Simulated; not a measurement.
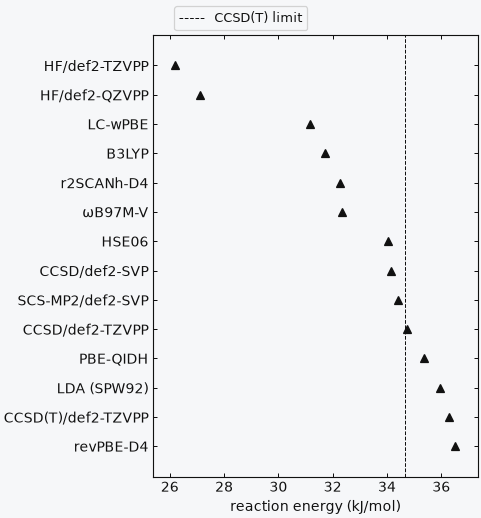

Electronic reaction energy of InNH₃OBr ([NH2][In]([OH])[Br]) + MgNH₂F ([NH2][Mg][F]) → InNH₂BrF ([NH2][In]([F])[Br]) + MgNH₃O ([NH2][Mg][OH]) (SMILES in brackets) at several levels (functionals in def2-TZVPP unless a basis is named), isolated molecules at PBE0-D4 triple-zeta geometries, minima by their frequencies, no zero-point or thermal terms. The line is frozen-core CCSD(T) at the basis limit (MP2 extrapolated from triple and quadruple zeta, plus CCSD(T) less MP2 in a smaller set). PBE-QIDH holds a correlation term that converges slowly with the basis, so part of the distance to the limit is basis error. No dispersion term is added to LC-wPBE, B3LYP, HSE06 and PBE-QIDH. The distance of CCSD/def2-SVP, SCS-MP2/def2-SVP, CCSD/def2-TZVPP and CCSD(T)/def2-TZVPP to the limit includes basis error. Core potentials past Kr.

Question: What do zero-point energy and temperature add?

Answer: Zero-point change −3.7 kJ/mol; at 298.15 K and 1 bar the CCSD(T) limit plus thermal terms gives an enthalpy of reaction of 33.0 and a free energy of 26.5 kJ/mol (harmonic PBE0-D4 modes, ideal gas).

Question: What range do the values span, the line included?

Answer: From 26.2 kJ/mol (HF/def2-TZVPP) to 36.5 kJ/mol (revPBE-D4).

Caveats: no scalar relativity up to krypton; outer-core shells are correlated without core-valence functions, which makes the correlated values less sure; spin-orbit coupling is left out, and with In it can shift these values.
